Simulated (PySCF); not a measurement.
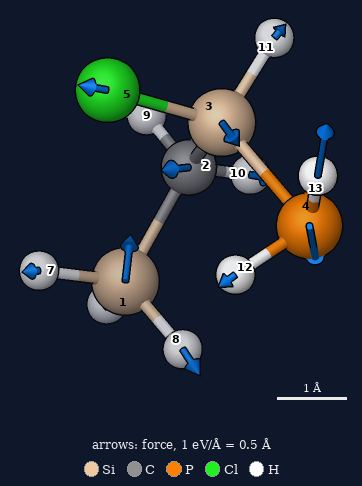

Starting geometry of CH₈ClPSi₂ with the computed forces as blue arrows. Style: ball-and-stick. Shown from a free direction.

The start comes from GFN2-xTB. Its atoms were then displaced at random by about 0.01 Å.

These are results of PBE0-D3(BJ)/def2-SVP geometry optimisation, gas phase (PySCF 2.14.0, density-fitted response routines), not measurements. 

**What follows when this structure is relaxed?**

It isn't relaxed: the largest force vector, on the P atom, is 2.71 eV/Å. The final displacements have little in common with the starting forces (cosine between the two patterns 0.21). Over 8 geometry steps the energy falls by 24.4 kJ/mol. The atom that moves furthest after the best rigid fit is an H atom (0.26 Å). Largest moves by element: H 0.26 Å, P 0.14 Å, Cl 0.13 Å, Si 0.07 Å, C 0.04 Å. Among the contacts that change: H–P 1.328 → 1.429 Å, H–Si 1.440 → 1.496 Å, Cl–Si 2.031 → 2.081 Å, H–Si 1.459 → 1.492 Å. Among the angles between lasting bonds that change: C–Si–H 106.4° → 109.9°, H–Si–H 112.1° → 108.8°, H–Si–H 111.0° → 108.5°.

The PBE0-D3(BJ)/def2-SVP geometry optimisation behind this (13 atoms in its input) took 1.7 min of wall time on one thread of Arm Neoverse N1, with a peak memory of 0.55 GiB. The host was shared with other jobs.
